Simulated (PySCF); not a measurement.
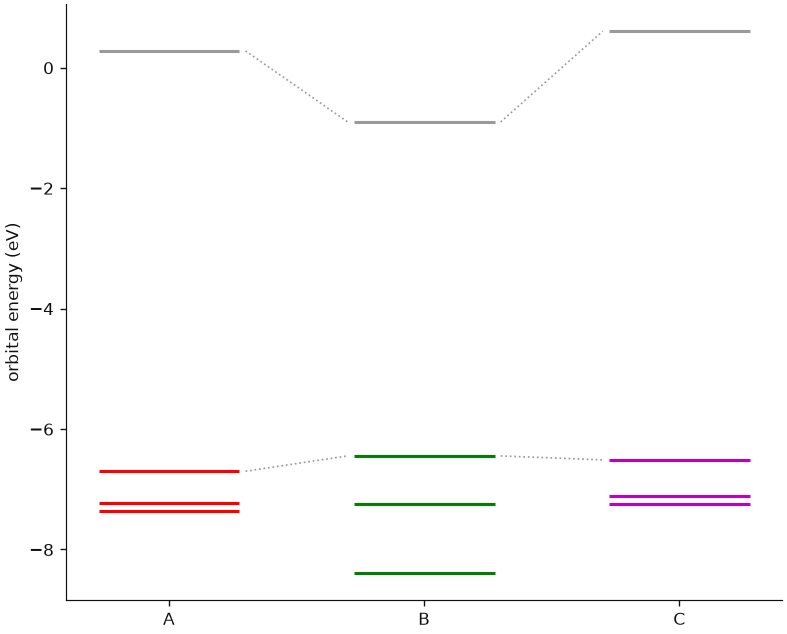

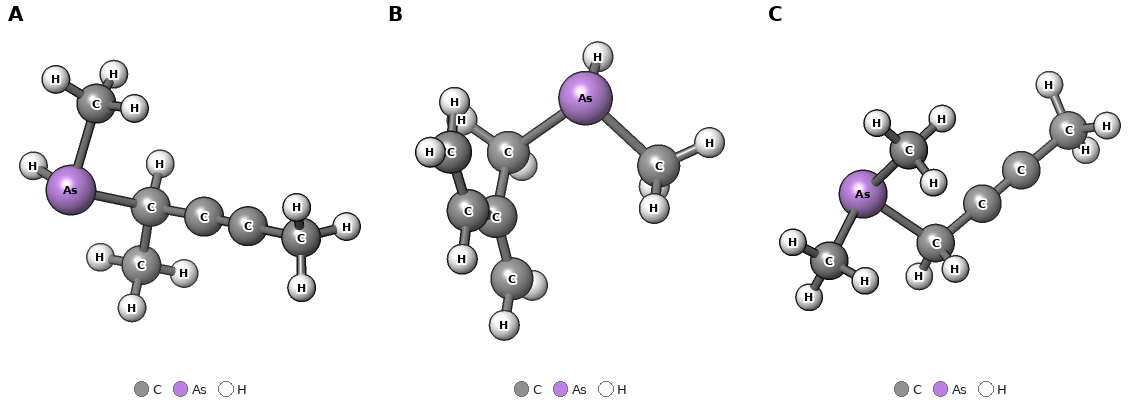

Related molecules: A is C₆H₁₁As, SMILES CC#C[C@@H](C)[AsH]C; B is C₆H₁₁As, SMILES C=CC(=C)C[AsH]C; C is C₆H₁₁As, SMILES CC#CC[As](C)C. Frontier orbital energies, PBE0/def2-SVPD with PySCF 2.14.0, at a GFN2-xTB geometry (no frequency check); drawn are at most three filled levels and, in grey, the LUMO with any level within 0.03 eV of it; dotted lines join the HOMOs and the LUMOs.

Question: What does the change do to the frontier levels?

Answer: From A to B the HOMO rises by 0.25 eV and the LUMO falls by 1.18 eV, so the separation goes from 6.98 to 5.55 eV. From A to C the HOMO rises by 0.19 eV and the LUMO rises by 0.33 eV, so the separation goes from 6.98 to 7.12 eV.

Limits of at least one run: empty levels above zero depend strongly on the basis; one conformer of a flexible molecule; the tight-binding geometry is rougher than a DFT one and adds to the error.

Cost: 3 timed runs behind this (TDDFT PBE0/def2-SVPD; inputs of 18 atoms) took 73 s to 1.8 min of wall time each, on one thread of Arm Neoverse N1 or Arm Neoverse V1. The hosts were shared, so the times are rough.
